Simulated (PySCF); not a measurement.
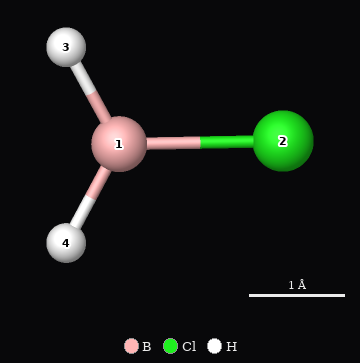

*The structure (ball-and-stick view, seen at a tilt; atoms are numbered from 1 in the order of the input).*

**Run report: BH₂Cl, frequency calculation**

System: BH₂Cl.
Method: RKS PBE0-D4/def2-TZVP, density fitting (PySCF 2.14.0).

The geometry comes from this level: PBE0-D4/def2-TZVP.

## Input
```python
import json, numpy as np
from pyscf import gto, scf, dft, mp, cc
EV, BOHR = 27.211386245988, 0.529177210903
mol = gto.M(atom="""
B -0.983918 -0.525614 -1.101402
Cl 0.088412 0.401685 -2.098386
H -0.575377 -1.538898 -0.629327
H -2.086611 -0.112730 -0.928134
""", basis="def2-tzvp", charge=0, spin=0, max_memory=8670, verbose=0)
def mean_field(mol, dm=None):
    mf = dft.RKS(mol, xc="pbe0").density_fit()
    mf.conv_tol = 1e-9; mf.grids.level = 4
    mf.kernel(dm0=dm)
    if not mf.converged: mf = mf.newton().run(mf.mo_coeff, mf.mo_occ)
    assert mf.converged
    return mf
def d4(mol):
    from pyscf.dispersion.dftd4 import DFTD4Dispersion
    real = gto.M(atom=[(mol.atom_pure_symbol(i), mol.atom_coord(i)) for i in range(4)], unit='B', charge=mol.charge, spin=None, basis='def2-svp', verbose=0)
    r = DFTD4Dispersion(real, xc="pbe0", atm=True).get_dispersion(grad=True); return r["energy"], r["gradient"]
def energy_and_gradient(mol, dm=None):
    mf = mean_field(mol, dm); e, g = d4(mol)
    return mf, (mf.e_tot + e) * EV, (mf.nuc_grad_method().kernel()[:4] + g) * EV / BOHR
out = {}
from pyscf.hessian import thermo
mf = mean_field(mol); n = mol.natm; h = mf.Hessian().kernel(); x0 = mol.atom_coords()
for i in range(n):
    for a in range(3):
        g = []
        for s in (1, -1):
            x = x0.copy(); x[i, a] += s * 0.005; g.append(d4(mol.set_geom_(x, unit='B', inplace=False))[1])
        h[i, :, a, :] += (g[0] - g[1]) / 0.01
for i in range(n): h[i, i] -= h[i].sum(0)  # translational sum rule: the analytic Hessian lacks the grid's response
w = thermo.harmonic_analysis(mol, h, imaginary_freq=False)['freq_wavenumber']; r = w[w > 0] * 1.239842e-4; T = [298.15, 498.15, 698.15, 898.15]
print("Vibrations: " + " ".join(f"{a:.2f}" for a in w) + f" cm⁻¹, zero-point energy {r.sum() / 2:.6f} eV")
A = [r.sum() / 2 + 8.617333e-5 * t * np.log(1 - np.exp(-r / 8.617333e-5 / t)).sum() for t in T]
out.update(energy=(mf.e_tot + d4(mol)[0]) * EV, converged=True, hessian=(h.transpose(0, 2, 1, 3).reshape(3 * n, -1) * EV / BOHR**2).round(5).tolist(), temperatures=T, free_energy=A)
out['s2'] = mf.spin_square()[0]; out['nelec'] = mol.nelec
print(f"Total energy {out['energy']:.6f} eV, <S^2> {out['s2']:.4f}")
json.dump(out, open("out.json", "w"), default=float)
```

Launch command:
```bash
OMP_NUM_THREADS=4 python run.py
```

## The program's output
```
Vibrations: 841.28 865.63 995.01 1217.60 2612.44 2726.62 cm⁻¹, zero-point energy 0.573959 eV
Total energy -13227.350730 eV, <S^2> 0.0000
```

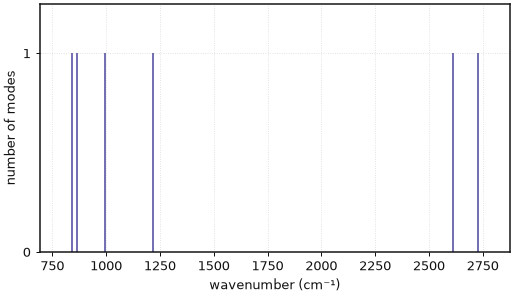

*Harmonic vibrational wavenumbers from the force constants; neighbouring modes closer than 9 cm⁻¹ are counted in one stick.*

6 modes from 841 to 2727 cm⁻¹, none imaginary.

## Key numbers

- outcome: converged
- total energy: −13227.3507 eV
- hardware: 4 threads of Arm Neoverse V1, 23 GiB of memory available, shared host
- wall time: 17 s (CPU time 57 s)
- peak memory: 1.1 GiB
